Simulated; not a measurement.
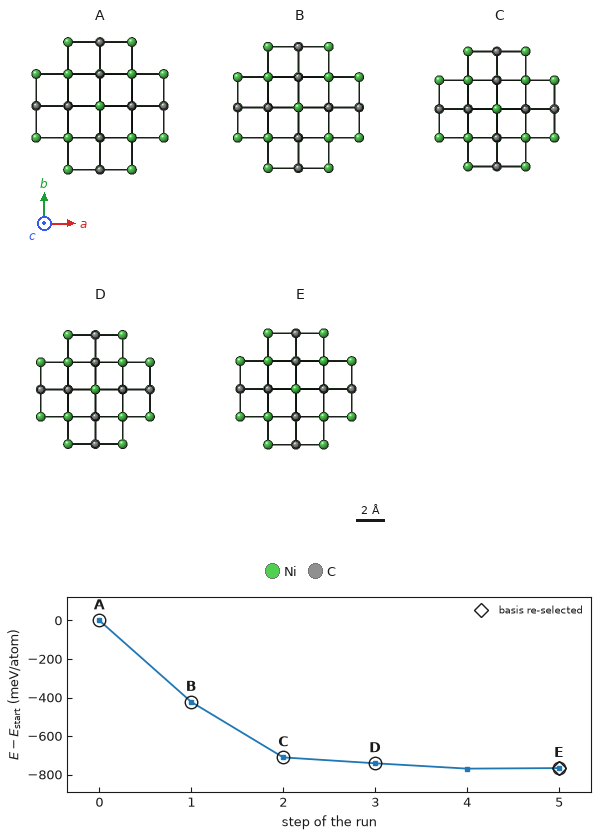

Frames of a relaxation of a crystal of NiC (a generated structure, set up in Fm-3m) (coarse preliminary run), marked on the history of the run. A ball-and-stick model of the conventional cell (4 times the calculation's cell), seen along the c axis. Lengths and directions refer to the drawn axes.

Method: DFT PBE, scalar-relativistic, plane waves, PAW. Settings: plane-wave cutoff 420 eV; k-point mesh 6 × 6 × 6; occupations gaussian; smearing width 0.1 eV; collinear spin; cell and atoms relaxed; force threshold 0.04 eV/Å; at most 70 steps.

What happens along the run?

Answer. No atom moves by more than 0.005 Å relative to the cell. The drawn cell changes as follows: a = b = c 4.658 → 4.069 Å (−12.6 %); the volume changes by −33.3 %. Some distances before and after: C–Ni 2.329 → 2.035 Å. The space group stays Fm-3m (No. 225). After 4 accepted moves (5 points after the start) the energy has fallen by 766 meV per atom. All forces vanish by symmetry, so only the cell relaxes. Pressure: −39.88 GPa at the start and −0.02 GPa at the end. At 1 point the geometry stayed and the basis and grid were re-selected for the new cell (energy shift of 2.8 meV per atom at most each time). The program noted that the starting moments weren't kept. Energy changes below include the shifts from bases selected anew. From step 0 to 1: volume −13.9 %, energy −423 meV per atom. From step 1 to 2: volume −14.6 %, energy −288 meV per atom. From step 2 to 3: volume −14.9 %, energy −30.6 meV per atom. From step 3 to 5: volume +6.5 %, energy −24.9 meV per atom.

| step | E − E(0), meV/atom | pressure, GPa | volume, Å³/atom | note |
| --- | --- | --- | --- | --- |
| 0 | 0.00 | -39.88 | 12.635 |  |
| 1 | -422.97 | -35.34 | 10.876 |  |
| 2 | -710.73 | -19.30 | 9.288 |  |
| 3 | -741.34 | 18.67 | 7.907 |  |
| 4 | -769.01 | 0.20 | 8.422 |  |
| 5 | -766.21 | -0.02 | 8.422 | same geometry, new basis |

The PBE cell relaxation behind this (2 atoms in its input) took 10 s on one thread of Arm Neoverse V1, with a peak memory of 0.28 GiB. The command was `dft run input.yaml --threads 1 --pin off --max-ram 2048MiB --backend cpu --events-out ev --progress --plain --runs-dir out`. The host was shared, and the program was a development build.
